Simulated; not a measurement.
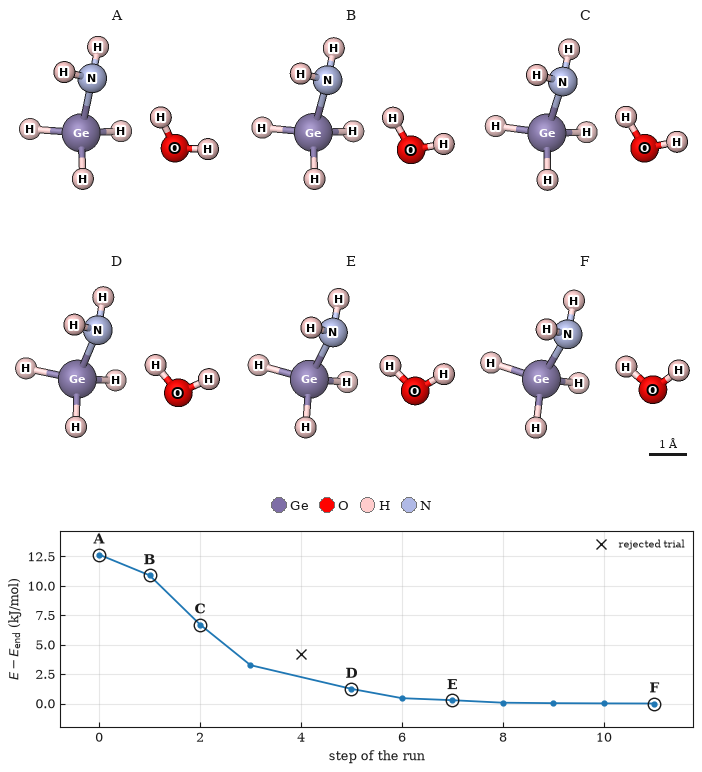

Frames of a relaxation of GeNH7O, marked on the history of the run. A ball-and-stick model, seen at a tilt.

The run was meant to prepare an end point of a later path (reaction) calculation, from a guessed geometry; whether the relaxed structure still is that end point isn't judged here.

Level of theory: RKS PBE0-D4/def2-SVPD.

Input file:
```yaml
crystal:
  periodic: [false, false, false]
  atoms:
    - { symbol: Ge, position_ang: [0.446665, -0.377033, -0.410603] }
    - { symbol: O, position_ang: [-0.776641, -0.157781, 2.294814] }
    - { symbol: H, position_ang: [-1.275037, -0.235227, 3.109043] }
    - { symbol: H, position_ang: [1.146773, -0.352526, -1.793253] }
    - { symbol: H, position_ang: [0.548617, 1.005582, 0.229323] }
    - { symbol: H, position_ang: [-0.992062, -0.873388, -0.573635] }
    - { symbol: "N", position_ang: [1.307964, -1.605363, 0.744111] }
    - { symbol: H, position_ang: [1.13518, -2.572136, 0.48601] }
    - { symbol: H, position_ang: [2.313394, -1.47424, 0.797101] }
    - { symbol: H, position_ang: [-0.042054, -0.807988, 2.361689] }
basis:
  gaussian: { orbitals: def2-SVPD }
hamiltonian:
  xc: pbe0
  dispersion: d4
relax:
  f_tol: 0.03
  max_steps: 50
output:
  orbitals: {}
```

Command:
```bash
dft run input.yaml --threads 4 --pin off --max-ram 5120MiB --backend cpu --events-out ev --progress --plain --runs-dir out
```

**Describe the path.**

The atom that moves furthest after the best rigid fit is H3 (0.78 Å). Largest moves by element: H 0.78 Å, O 0.45 Å, N 0.35 Å, Ge 0.25 Å. Near-neighbour distances that change, for instance: Ge1–N7 1.893 → 1.865 Å, Ge1–H4 1.550 → 1.544 Å, O2–H10 0.983 → 0.978 Å, Ge1–H5 1.527 → 1.532 Å. The energy falls by 12.7 kJ/mol in 10 accepted moves (11 points after the start). Largest force component: 0.54 eV/Å at the start, 0.0062 eV/Å at the end. The line search rejected the trial step at point 4 of the run, counted from 0. The run took 26 s on 4 threads of Intel(R) Xeon(R) CPU @ 2.60GHz (Ice Lake) (shared host), peak memory 0.39 GiB. From step 0 to 1: H3 moves most (0.19 Å), energy −1.76 kJ/mol. From step 1 to 2: H9 moves most (0.07 Å), energy −4.18 kJ/mol. From step 2 to 5: H3 moves most (0.24 Å), energy −5.47 kJ/mol. From step 5 to 7: H3 moves most (0.16 Å), energy −0.96 kJ/mol. From step 7 to 11: H3 moves most (0.15 Å), energy −0.28 kJ/mol.

```
step  E − E(0), kJ/mol  largest force component, eV/Å      note
   0              0.00                         0.5388          
   1             -1.76                         1.4219          
   2             -5.95                         1.0069          
   3             -9.40                         0.6518          
   4             -8.49                         0.3925  rejected
   5            -11.42                         0.2461          
   6            -12.21                         0.0363          
   7            -12.38                         0.0787          
   8            -12.59                         0.0688          
   9            -12.63                         0.0484          
  10            -12.65                         0.0406          
  11            -12.66                         0.0062
```

Limits of the set-up: the start holds two separate molecules, 2.3 Å apart at their closest, whose relative position is a soft coordinate.
